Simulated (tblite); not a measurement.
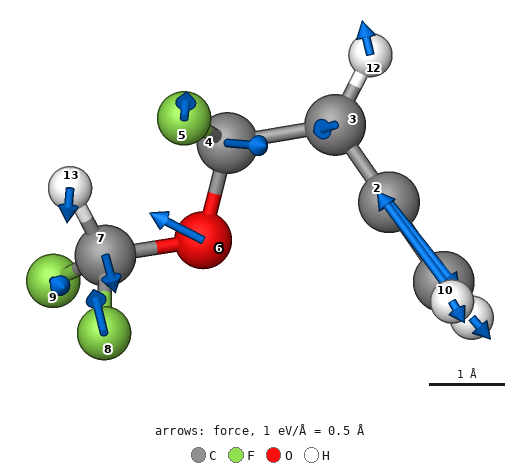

Starting geometry of C₅H₄F₃O (multiplicity 2) with the computed forces as blue arrows. Style: ball-and-stick. Shown face on.

Theory: GFN2-xTB geometry optimisation, gas phase (tblite 0.8.0). 

**Is this structure relaxed? If not, where do the atoms go?**

It isn't relaxed: the largest force vector, on C atoms, is 3.11 eV/Å. The final displacements have little in common with the starting forces (cosine between the two patterns 0.24). Over 93 geometry steps the energy falls by 130.1 kJ/mol. The atom that moves furthest after the best rigid fit is an F atom (1.26 Å). By element the largest moves are F 1.26 Å, H 0.74 Å, C 0.38 Å, O 0.31 Å. Among the contacts that change: C–C 1.485 → 1.376 Å, C–F 1.420 → 1.353 Å, C–C 1.288 → 1.342 Å, C–F 1.374 → 1.335 Å. Bond angles that change, for instance: C–C–F 104.6° → 120.6°, H–C–H 129.3° → 115.1°, C–C–O 114.6° → 125.3°. Among other motions, groups turn about C–O by about 40°.

Time and hardware: the GFN2-xTB geometry optimisation behind this (13 atoms in its input) took 0.42 s of wall time on one thread of Arm Neoverse V2, with a peak memory of 0.18 GiB. The host was shared with other jobs, which can slow a run.
